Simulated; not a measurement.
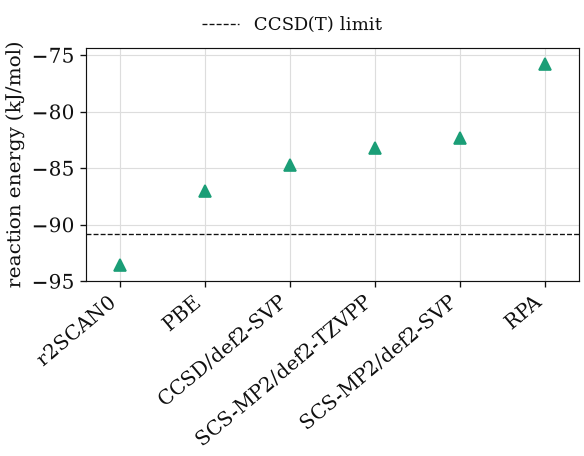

Electronic reaction energy of CH₄O₂Sn (C[O][Sn][OH]) [singlet] + HBr (Br) → CH₃BrOSn (C[O][Sn][Br]) [singlet] + H₂O (O) (SMILES in brackets) at several levels (functionals in def2-TZVPP unless a basis is named), isolated molecules at PBE0-D4 triple-zeta geometries, minima by their frequencies, no zero-point or thermal terms. The line is frozen-core CCSD(T) at the basis limit (MP2 extrapolated from triple and quadruple zeta, plus CCSD(T) less MP2 in a smaller set). RPA holds a correlation term that converges slowly with the basis, so part of the distance to the limit is basis error. The distance of CCSD/def2-SVP, SCS-MP2/def2-TZVPP and SCS-MP2/def2-SVP to the limit includes basis error. Core potentials past Kr. The limit lies 8.1 kJ/mol from CCSD(T)/def2-TZVPP, so the line itself is uncertain by a part of that.

> Which level comes closest to the line (CCSD(T) limit), and which misses most?

Closest r2SCAN0 (−93.6 kJ/mol), against −90.8 kJ/mol; farthest RPA (−75.8 kJ/mol).

> Give the values.

```csv
level,kJ/mol,less CCSD(T) limit
r2SCAN0,−93.6,−2.8
PBE,−87.0,3.8
CCSD/def2-SVP,−84.7,6.1
SCS-MP2/def2-TZVPP,−83.2,7.6
SCS-MP2/def2-SVP,−82.3,8.5
RPA,−75.8,15.0
CCSD(T) limit,−90.8,0.0
```

Known limits of this run: no scalar relativity up to krypton; outer-core shells are correlated without core-valence functions, which makes the correlated values less sure; spin-orbit coupling is left out, and with Sn it can shift these values; one conformer of each flexible molecule.
